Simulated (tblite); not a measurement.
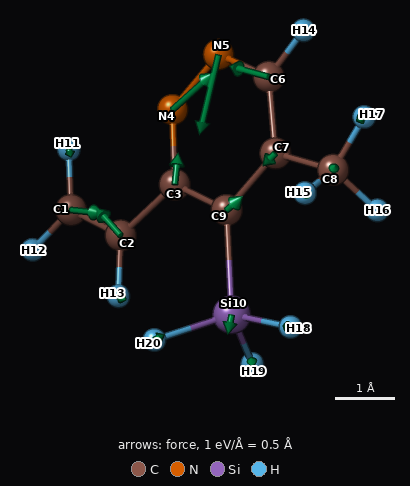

Starting geometry of C$_{7}$H$_{10}$N$_{2}$Si with the computed forces as green arrows. The picture is a ball-and-stick view, seen from a free direction.

Level of theory: tblite 0.8.0, GFN2-xTB geometry optimisation, gas phase. 

> What follows when this structure is relaxed?

It isn't relaxed: the largest force vector, on N5, is 2.88 eV/Å. The final displacements follow the starting forces only in part (cosine between the two patterns 0.36). The energy falls by 28.9 kJ/mol in 37 geometry steps. The atom that moves furthest after the best rigid fit is H13 (0.15 Å). Largest moves by element: H 0.15 Å, C 0.09 Å, N 0.06 Å, Si 0.05 Å. Among the contacts that change: N4–N5 1.366 → 1.292 Å, C1–C2 1.359 → 1.327 Å, N5–C6 1.346 → 1.317 Å, C7–C9 1.420 → 1.393 Å. Among the angles between lasting bonds that change: C1–C2–H13 116.8° → 120.8°, H19–Si10–H20 108.2° → 112.0°, C3–C2–H13 119.3° → 116.2°.

Cost: the GFN2-xTB geometry optimisation behind this (20 atoms in its input) needed 0.26 s (wall time) on one thread of Arm Neoverse V2, with a peak memory of 0.18 GiB. The host was shared, so the time is rough.
